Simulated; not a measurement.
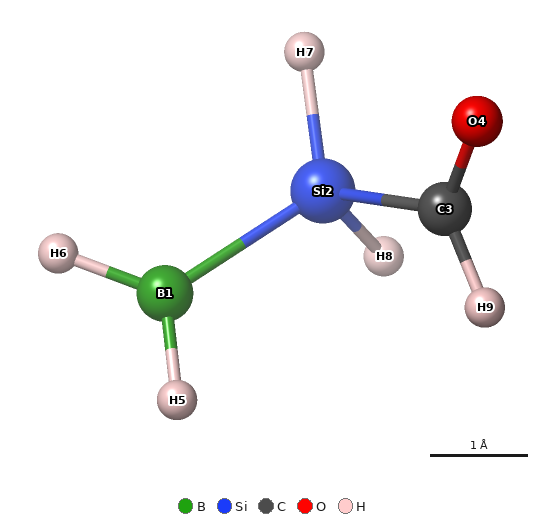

**Figure 1.** The input geometry (ball-and-stick view, seen at a tilt; atoms are numbered from 1 in the order of the input).

CH₅BOSi (charge +1): geometry relaxation (part 1 of 2)

System: CH₅BOSi, charge +1, multiplicity 2.
Method: B3LYP/def2-SVP, UKS.

The geometry comes from this level: PBE0-D4/def2-TZVP. Figures and captions count atoms from 1; the log counts them from 0 in places.

### Log
```
The last accepted step is kept in runs//last_step.txt (removed where the run ends without a failure and the disk answers)
Functional definition: B3LYP
  name "B3LYP"
  parameter a0 = 0.2
  parameter ax = 0.72
  parameter ac = 0.81
  exchange = (1 - a0 - ax)*slater_x + ax*b88_x + a0*exact_x
  correlation = (1 - ac)*vwn_rpa_c + ac*lyp_c
917 factors; integrals over basis functions are off by at most 3.4e-4 eV
mean field evaluation 1: about -11691.8891 eV, gradient 4.7e1 eV
mean field evaluation 2: about -11530.6406 eV, gradient 1.5e2 eV
mean field evaluation 4: about -11701.0114 eV, gradient 2.2e1 eV
mean field evaluation 8: about -11703.4697 eV, gradient 4.7e-1 eV
mean field evaluation 16: about -11703.4871 eV, gradient 1.9e-3 eV
mean field -11703.48709163 eV, -430.0952177090 hartree, gradient 2.3e-5 eV, S^2 0.756375; 2 other end points of the search recorded, 0 dependent functions left out
the calculation of the forces begins
reference -11703.48732525 eV, -430.0952262944 hartree; 19, 18 occupied and 66, 67 virtual orbitals, 917 factors
relax step   1: F+E_penalty+E_count = -11703.48709163 eV  Δ(F+E_penalty+E_count) = +0.000e0 eV  max|allowed force component| = 2.176e0 eV/Å  Δτ_max = 0.0000 Å  (50 SCF iters, accepted)
these checks for a lower state are left out or cut short: starts, cluster_reference, orbital_swaps, neighbouring_geometries, increment
917 factors; integrals over basis functions are off by at most 3.3e-4 eV
mean field evaluation 32: about -11703.6497 eV, gradient 2.5e-3 eV
mean field -11703.64972181 eV, -430.1011942580 hartree, gradient 2.8e-5 eV, S^2 0.756058; 0 other end points of the search recorded, 0 dependent functions left out
the calculation of the forces begins
reference -11703.64995699 eV, -430.1012029005 hartree; 19, 18 occupied and 66, 67 virtual orbitals, 917 factors
relax step   2: F+E_penalty+E_count = -11703.64972181 eV  Δ(F+E_penalty+E_count) = -1.626e-1 eV  max|allowed force component| = 1.521e0 eV/Å  Δτ_max = 0.1249 Å  (34 SCF iters, accepted)
these checks for a lower state are left out or cut short: starts, cluster_reference, orbital_swaps, neighbouring_geometries, increment
917 factors; integrals over basis functions are off by at most 3.1e-4 eV
mean field -11703.69716960 eV, -430.1029379318 hartree, gradient 2.1e-5 eV, S^2 0.755741; 0 other end points of the search recorded, 0 dependent functions left out
the calculation of the forces begins
reference -11703.69740534 eV, -430.1029465952 hartree; 19, 18 occupied and 66, 67 virtual orbitals, 917 factors
relax step   3: F+E_penalty+E_count = -11703.69716960 eV  Δ(F+E_penalty+E_count) = -4.745e-2 eV  max|allowed force component| = 1.674e0 eV/Å  Δτ_max = 0.0870 Å  (35 SCF iters, accepted)
these checks for a lower state are left out or cut short: starts, cluster_reference, orbital_swaps, neighbouring_geometries, increment
917 factors; integrals over basis functions are off by at most 2.9e-4 eV
mean field -11703.77048753 eV, -430.1056323160 hartree, gradient 2.6e-5 eV, S^2 0.755485; 0 other end points of the search recorded, 0 dependent functions left out
the calculation of the forces begins
reference -11703.77072467 eV, -430.1056410309 hartree; 19, 18 occupied and 66, 67 virtual orbitals, 917 factors
relax step   4: F+E_penalty+E_count = -11703.77048753 eV  Δ(F+E_penalty+E_count) = -7.332e-2 eV  max|allowed force component| = 3.979e-1 eV/Å  Δτ_max = 0.2000 Å  (34 SCF iters, accepted)
these checks for a lower state are left out or cut short: starts, cluster_reference, orbital_swaps, neighbouring_geometries, increment
917 factors; integrals over basis functions are off by at most 3.0e-4 eV
mean field -11703.79690827 eV, -430.1066032605 hartree, gradient 2.5e-5 eV, S^2 0.755000; 0 other end points of the search recorded, 0 dependent functions left out
the calculation of the forces begins
reference -11703.79714779 eV, -430.1066120626 hartree; 19, 18 occupied and 66, 67 virtual orbitals, 917 factors
relax step   5: F+E_penalty+E_count = -11703.79690827 eV  Δ(F+E_penalty+E_count) = -2.642e-2 eV  max|allowed force component| = 1.743e-1 eV/Å  Δτ_max = 0.1777 Å  (33 SCF iters, accepted)
these checks for a lower state are left out or cut short: starts, cluster_reference, orbital_swaps, neighbouring_geometries, increment
917 factors; integrals over basis functions are off by at most 3.4e-4 eV
mean field -11703.81469834 eV, -430.1072570336 hartree, gradient 1.1e-5 eV, S^2 0.754723; 0 other end points of the search recorded, 0 dependent functions left out
the calculation of the forces begins
reference -11703.81493797 eV, -430.1072658397 hartree; 19, 18 occupied and 66, 67 virtual orbitals, 917 factors
relax step   6: F+E_penalty+E_count = -11703.81469834 eV  Δ(F+E_penalty+E_count) = -1.779e-2 eV  max|allowed force component| = 1.049e-1 eV/Å  Δτ_max = 0.1997 Å  (33 SCF iters, accepted)
these checks for a lower state are left out or cut short: starts, cluster_reference, orbital_swaps, neighbouring_geometries, increment
917 factors; integrals over basis functions are off by at most 3.5e-4 eV
mean field evaluation 64: about -11703.8021 eV, gradient 8.5e-2 eV
mean field -11703.81882824 eV, -430.1074088043 hartree, gradient 2.3e-5 eV, S^2 0.754653; 0 other end points of the search recorded, 0 dependent functions left out
the calculation of the forces begins
reference -11703.81906791 eV, -430.1074176122 hartree; 19, 18 occupied and 66, 67 virtual orbitals, 917 factors
relax step   7: F+E_penalty+E_count = -11703.81882824 eV  Δ(F+E_penalty+E_count) = -4.130e-3 eV  max|allowed force component| = 7.127e-2 eV/Å  Δτ_max = 0.1195 Å  (32 SCF iters, accepted)
these checks for a lower state are left out or cut short: starts, cluster_reference, orbital_swaps, neighbouring_geometries, increment
917 factors; integrals over basis functions are off by at most 3.5e-4 eV
mean field -11703.81873270 eV, -430.1074052936 hartree, gradient 1.0e-5 eV, S^2 0.754629; 0 other end points of the search recorded, 0 dependent functions left out
the calculation of the forces begins
reference -11703.81897258 eV, -430.1074141089 hartree; 19, 18 occupied and 66, 67 virtual orbitals, 917 factors
relax step   8: F+E_penalty+E_count = -11703.81873270 eV  Δ(F+E_penalty+E_count) = +9.553e-5 eV  max|allowed force component| = 5.021e-2 eV/Å  Δτ_max = 0.0278 Å  (34 SCF iters, rejected (line search))
these checks for a lower state are left out or cut short: starts, cluster_reference, orbital_swaps, neighbouring_geometries, increment
917 factors; integrals over basis functions are off by at most 3.5e-4 eV
mean field -11703.81925966 eV, -430.1074246589 hartree, gradient 1.2e-5 eV, S^2 0.754635; 0 other end points of the search recorded, 0 dependent functions left out
the calculation of the forces begins
reference -11703.81949945 eV, -430.1074334710 hartree; 19, 18 occupied and 66, 67 virtual orbitals, 917 factors
relax step   9: F+E_penalty+E_count = -11703.81925966 eV  Δ(F+E_penalty+E_count) = -4.314e-4 eV  max|allowed force component| = 4.010e-2 eV/Å  Δτ_max = 0.0139 Å  (36 SCF iters, accepted)
these checks for a lower state are left out or cut short: starts, cluster_reference, orbital_swaps, neighbouring_geometries, increment
917 factors; integrals over basis functions are off by at most 3.5e-4 eV
mean field -11703.81931424 eV, -430.1074266648 hartree, gradient 1.2e-5 eV, S^2 0.754623; 0 other end points of the search recorded, 0 dependent functions left out
the calculation of the forces begins
reference -11703.81955420 eV, -430.1074354829 hartree; 19, 18 occupied and 66, 67 virtual orbitals, 917 factors
relax step  10: F+E_penalty+E_count = -11703.81931424 eV  Δ(F+E_penalty+E_count) = -5.458e-5 eV  max|allowed force component| = 2.315e-2 eV/Å  Δτ_max = 0.0122 Å  (35 SCF iters, accepted)
these checks for a lower state are left out or cut short: starts, cluster_reference, orbital_swaps, neighbouring_geometries, increment
917 factors; integrals over basis functions are off by at most 3.5e-4 eV
mean field evaluation 96: about -11703.8194 eV, gradient 1.8e-5 eV
mean field -11703.81943933 eV, -430.1074312615 hartree, gradient 1.8e-5 eV, S^2 0.754628; 0 other end points of the search recorded, 0 dependent functions left out
the calculation of the forces begins
reference -11703.81967933 eV, -430.1074400813 hartree; 19, 18 occupied and 66, 67 virtual orbitals, 917 factors
relax step  11: F+E_penalty+E_count = -11703.81943933 eV  Δ(F+E_penalty+E_count) = -1.251e-4 eV  max|allowed force component| = 8.671e-3 eV/Å  Δτ_max = 0.0106 Å  (29 SCF iters, accepted)
```

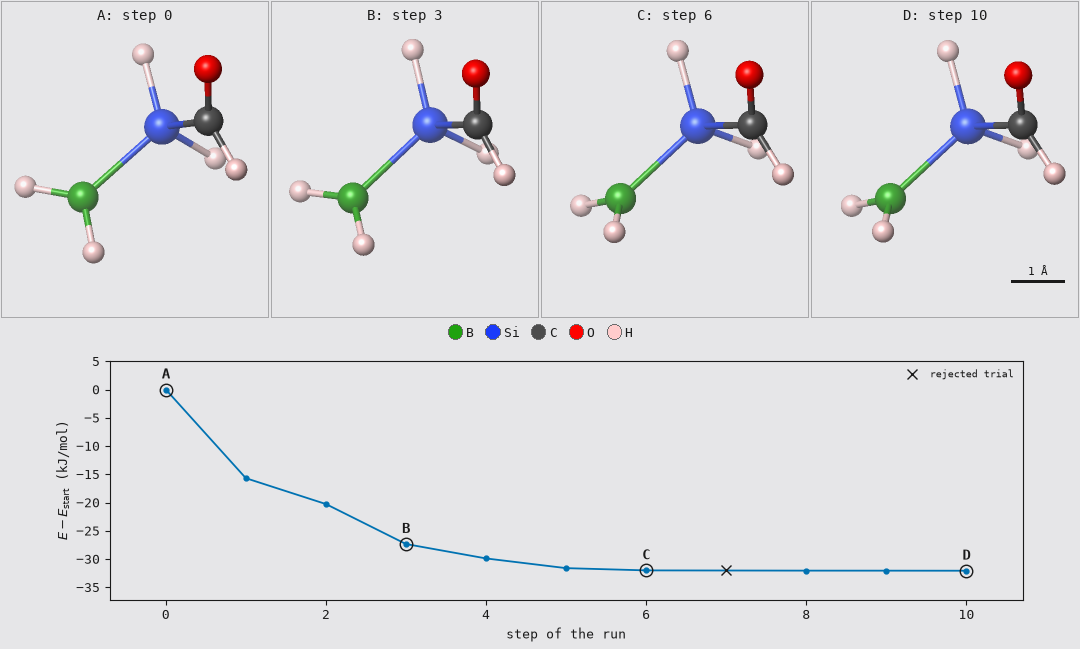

**Figure 2.** Frames of the relaxation (ball-and-stick view, seen at a tilt) above the curves, on which the letters mark them (the first geometry is step 0 here and step 1 in the log).

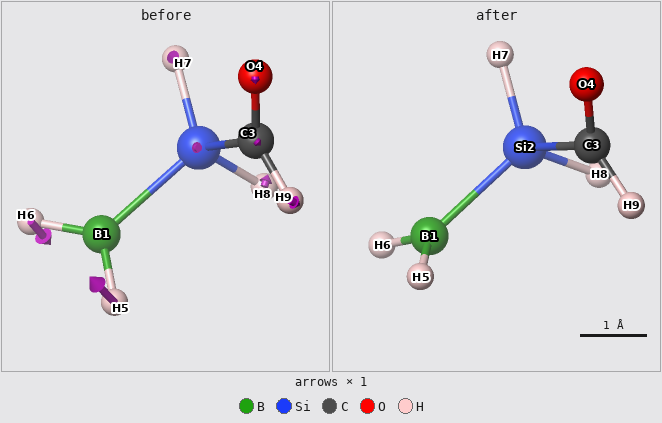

**Figure 3.** Before (left) and after (right) the relaxation, at one scale (ball-and-stick view, seen at a tilt). The pink arrows give the displacements, at true length. The energy falls by 32.1 kJ/mol in 10 geometry steps. The largest force component goes from 2.2 to 0.0087 eV/Å. The line search rejected the trial step at point 7 (counted from 0) and went back. The atom that moves furthest after the best rigid fit is H5 (0.76 Å). By element the largest moves are H 0.76 Å, Si 0.14 Å, O 0.12 Å, C 0.11 Å, B 0.08 Å. Distances before and after: Si2–C3 1.933 → 2.109 Å, C3–O4 1.202 → 1.173 Å, B1–Si2 2.006 → 2.029 Å, B1–H6 1.194 → 1.204 Å. Among the angles that change: B1–Si2–H8 106.3° → 117.2°, Si2–B1–H6 123.0° → 113.1°, C3–Si2–H8 105.6° → 97.5°. (Atoms are counted from 1 in the order of the input.)

```
917 factors; integrals over basis functions are off by at most 3.5e-4 eV
mean field -11703.81943933 eV, -430.1074312615 hartree, gradient 1.8e-5 eV, S^2 0.754628; 1 other end points of the search recorded, 0 dependent functions left out
the calculation of the forces begins
reference -11703.81967933 eV, -430.1074400813 hartree; 19, 18 occupied and 66, 67 virtual orbitals, 917 factors
Total energy: -11703.81967933 eV, -430.1074400813 hartree
Atom 0 at    -0.998168     0.908032    -1.043538 Å, force     0.000859    -0.001955    -0.000236 eV/Å
Atom 1 at     0.645537    -0.159666    -0.519912 Å, force     0.004591     0.008671     0.001098 eV/Å
Atom 2 at     0.274328    -0.660498     1.494481 Å, force    -0.000364    -0.004259     0.000775 eV/Å
Atom 3 at     0.900278    -0.152759     2.347325 Å, force    -0.001268     0.002004    -0.001483 eV/Å
Atom 4 at    -1.929136     1.116699    -0.320321 Å, force    -0.003614     0.000493     0.006667 eV/Å
Atom 5 at    -0.955783     1.316859    -2.175532 Å, force     0.001961     0.001174    -0.006274 eV/Å
Atom 6 at     1.943540     0.548144    -0.409756 Å, force    -0.002488    -0.002974    -0.000084 eV/Å
Atom 7 at     0.752397    -1.545665    -1.049252 Å, force    -0.000643    -0.003670     0.000264 eV/Å
Atom 8 at    -0.544393    -1.417345     1.659605 Å, force     0.000966     0.000516    -0.000727 eV/Å
Dipole moment:    -0.291368    -0.244922    -0.154274 e Å
```

Cost: the run behind this (9 atoms in its input) needed 74 s of wall time on one thread of Arm Neoverse V1. Command: `dft run in.yaml --threads 1 --pin off --max-ram 3480MiB --events-out events.jsonl --progress --plain --runs-dir runs`. The host was shared, so the time is rough. The program was a development build.
